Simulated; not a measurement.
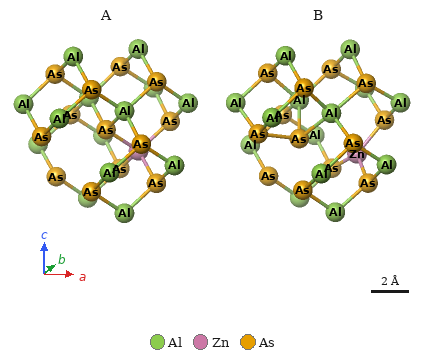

Two geometries of a defect cell of composition Al$_{30}$ZnAs$_{32}$ (cell charge −1), drawn at one scale. One is the start of a relaxation, the other its converged end. Style: ball-and-stick. Shown: the atoms within 5.0 Å of the atom that moves most (axes of the cell of the calculation (origin shifted)), slightly off an axis.

Theory: DFT, PBEsol, PAW, plane waves. Set-up: plane-wave cutoff 420 eV; k-point mesh 1 × 1 × 1; mesh shifted by (0.25, 0.25, 0.25); collinear spin; atoms relaxed in a fixed cell; force threshold 0.03 eV/Å; at most 80 steps.

Which geometry has the lower energy?

Structure B is the relaxed one. The atom that moves furthest is an As atom (1.22 Å along [−2 −2 −1]). By element the largest moves are As 1.22 Å, Zn 0.46 Å, Al 0.33 Å. The cell doesn't change. Near-neighbour distances that change, for instance: As–As 4.000 → 2.608 Å, As–Zn 2.453 → 3.791 Å, As–As 4.014 → 3.176 Å, As–As 3.971 → 3.174 Å. New bonds form, among them: As–As (4.00 → 2.61 Å). Bonds break, among them: As–Zn (2.45 → 3.79 Å). Among the angles between lasting bonds that change: As–Al–As 109.2° → 135.0°, Al–As–Al 109.3° → 86.0°, As–Al–As 112.0° → 135.0°. The energy falls by 1.030 eV per cell of the calculation in 11 geometry steps. The largest force component goes from 0.88 to 0.018 eV/Å. The program noted that the starting moments weren't kept.

Limits of the set-up: the cell is charged, on a uniform background, and energies carry no finite-size correction.

Time and hardware: the PBEsol relaxation behind this (63 atoms in its input) took 12 s on one NVIDIA GB200 GPU, with 8 threads of Arm Neoverse V2. The command was `dft run in.yaml --threads 8 --pin off --max-ram 118750MiB --runs-dir r --events-out ev --progress --plain --backend cuda --devices 0, --max-vram 170GiB`. The host was shared, and the program was a development build.
